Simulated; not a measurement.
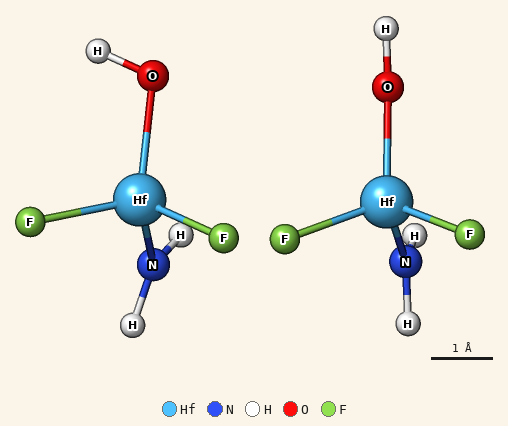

Two geometries of HfNH3OF2, drawn at one scale. One is the start of a relaxation, the other its converged end. The picture is a ball-and-stick view, seen from a free direction.

All numbers below come from RKS PBE-D4/def2-SVP. Set-up: no spin polarisation; force threshold 0.02 eV/Å; at most 40 steps.

Question: Which one is relaxed?

Answer: The right one is the relaxed one. The run prepares the start of a later molecular dynamics calculation, from a guessed geometry. Over 9 accepted moves (10 points after the start) the energy falls by 71.9 kJ/mol. Largest force component: 2.3 eV/Å at the start, 0.0059 eV/Å at the end. The line search rejected the trial step at point 9 of the run, counted from 0. The forces were under the threshold at step 8 (counted from 0), but the run went on from there. An H atom moves most after the best rigid fit: 0.67 Å. Largest moves by element: H 0.67 Å, O 0.40 Å, F 0.29 Å, Hf 0.13 Å, N 0.13 Å. Near-neighbour distances that change, for instance: Hf–N 2.210 → 2.036 Å, Hf–O 2.070 → 1.930 Å, H–O 1.010 → 0.965 Å, F–Hf 1.979 → 1.934 Å. Among the angles between lasting bonds that change: Hf–O–H 109.5° → 164.4°, H–N–H 120.0° → 108.1°, Hf–N–H 120.0° → 126.6°.

Timing: the PBE-D4/def2-SVP relaxation behind this (8 atoms in its input) took 22 s of wall time on 2 threads of Arm Neoverse V2, with a peak memory of 0.2 GiB. Command: `dft run input.yaml --threads 2 --pin off --max-ram 3072MiB --backend cpu --events-out ev --progress --plain --runs-dir out`. The host was shared, so the time is rough. The program was a development build.
